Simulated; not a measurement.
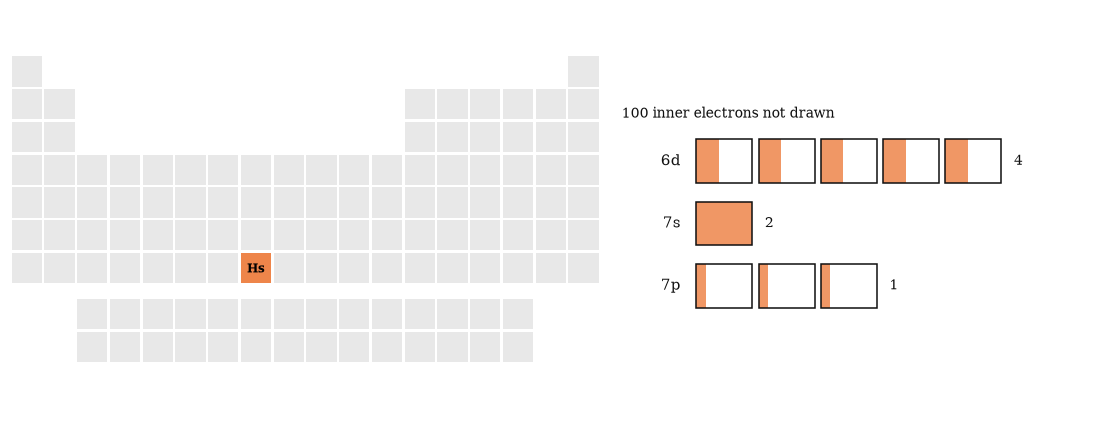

Figure 1. Left, the place of hassium in the periodic table; right, the outer shells as the input fills them: a box for each of the 2l + 1 orbitals, shaded by the share of the shell that is filled, with the electron count at the right.

Hs⁺: atomic calculation

- system: the hassium ion Hs⁺ in the configuration [Rn] 5f14 6d4 7s2 7p1.
- method: scalar-relativistic Kohn-Sham, LDA (Slater exchange, Perdew-Wang correlation), spin-unpolarised, spherical densities, finite nucleus (the in-house radial solver)

**Summary**

- outcome: converged
- total energy: −42504.4503 hartree
- kinetic energy: 54564.6679 hartree
- electron–nucleus energy: −111733.4054 hartree
- Hartree energy: 15280.3104 hartree
- exchange–correlation energy: −616.023196 hartree
- radius at density 0.001 e/bohr³: 4.63 bohr
- SCF iterations: 14
- hardware: 1 CPU thread, shared host

**Input file**
```
Z 108
configuration [Rn] 5f14 6d4 7s2 7p1
relativity scalar-relativistic
functional lda,pw
spin unpolarised
nucleus finite rms 5.9666 fm
c 137.035999084
```

Energies in input and log are in hartree, lengths in bohr (the nuclear radius in fm).

**Log**
```
1s      1   2.0000       -6394.90177558
2s      1   2.0000       -1279.12212724
2p      1   6.0000        -986.24326497
3s      1   2.0000        -339.45814421
3p      1   6.0000        -260.86108565
3d      1  10.0000        -209.22987527
4s      1   2.0000         -95.06171678
4p      1   6.0000         -69.58083516
4d      1  10.0000         -49.92665434
4f      1  14.0000         -31.10278901
5s      1   2.0000         -23.96535861
5p      1   6.0000         -15.55542506
5d      1  10.0000          -8.53255148
5f      1  14.0000          -2.09790979
6s      1   2.0000          -4.37228982
6p      1   6.0000          -2.24309156
6d      1   4.0000          -0.63494479
7s      1   2.0000          -0.66091857
7p      1   1.0000          -0.31792916
Etot -42504.45033011825
Ekin 54564.66792026216
Encl -111733.40543694097
Eh 15280.310382820775
Exc -616.0231962602099
err 1.459890020264381e-08
it 14
```

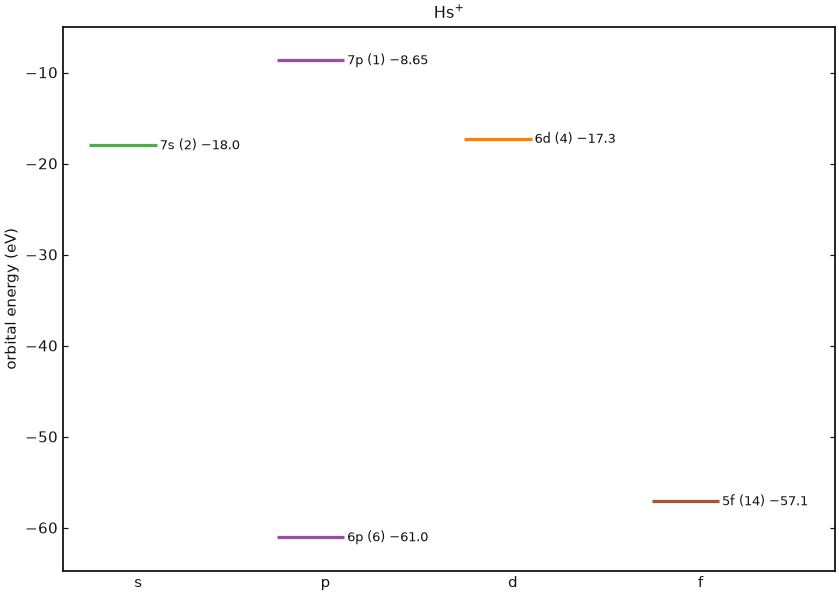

Figure 2. The outer levels are drawn (occupations in brackets). The highest occupied level is 7p at −8.65 eV. From the top down the occupied levels run 7p (−8.65 eV), 6d (−17.3 eV), 7s (−18.0 eV), 5f (−57.1 eV), 6p (−61.0 eV).

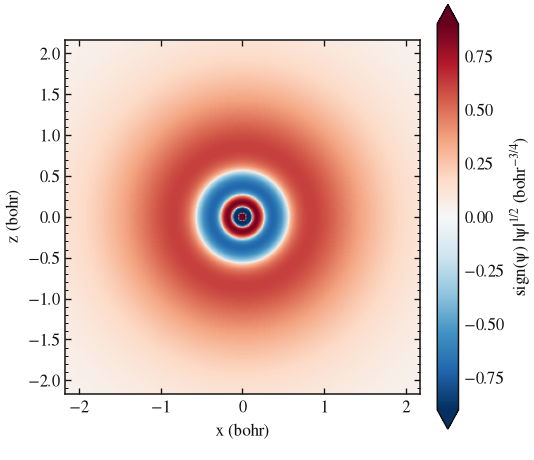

Figure 3. The 6s orbital. The radial function comes from the spherical calculation and is multiplied by a real spherical harmonic; the overall sign is chosen so that the largest lobe of P(r) is positive; at the scalar-relativistic level it is the large component. In the xz plane through the nucleus, the colour gives the signed square root of ψ. It has no angular node and 5 radial nodes, at r = 0.0111, 0.0480, 0.125, 0.271 and 0.567 bohr. The outermost maximum of P² lies at 0.952 bohr, ⟨r⟩ = 1.02 bohr, 90 % of the charge lies within 1.44 bohr, and the eigenvalue is −119.0 eV, with 2 electrons in the shell.

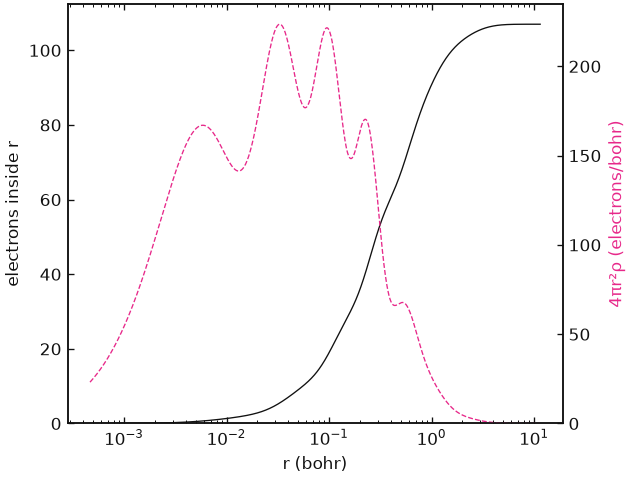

Figure 4. The number of electrons inside radius r (solid) and the radial density 4πr²ρ (dashed). The count levels off at 107 electrons. Half of them lie within 0.317 bohr, 90 % within 1.27 bohr and 99 % within 3.29 bohr. The radial density has minima at 0.0131, 0.0584, 0.164 and 0.439 bohr, where the count stands at 1.8, 10.5, 30.4 and 63.0; these part the shells that the density resolves.

The run behind this took 0.14 s of wall time on one thread (processor not recorded).
